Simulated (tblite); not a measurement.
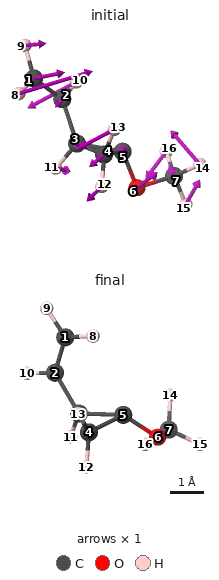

The structure of C₆H₉O (multiplicity 2) before (top) and after (bottom) a relaxation, at one scale. The purple arrows give the displacements, at their true length.

The picture is a ball-and-stick view, seen from a free direction.

These are results of GFN2-xTB geometry optimisation, gas phase in tblite, not measurements. 

### Summarise the run.

The atom that moves furthest after the best rigid fit is H8 (2.44 Å). By element the largest moves are H 2.44 Å, O 1.07 Å, C 1.01 Å. Some distances before and after: C3–C4 1.479 → 1.540 Å, C3–C5 1.449 → 1.486 Å, C4–C5 1.442 → 1.464 Å, C4–H13 1.101 → 1.080 Å. Among the angles between lasting bonds that change: C5–O6–C7 108.0° → 115.7°, C3–C5–O6 120.7° → 128.4°, C4–C5–O6 121.0° → 125.6°. Groups turn about C2–C3 by about 120°, C5–O6 by about 80°. Over 161 geometry steps the energy falls by 0.654 eV.

Cost: the GFN2-xTB geometry optimisation behind this (16 atoms in its input) took 0.87 s (wall time) on one thread of Arm Neoverse V1, with a peak memory of 0.18 GiB. The host was shared with other jobs.
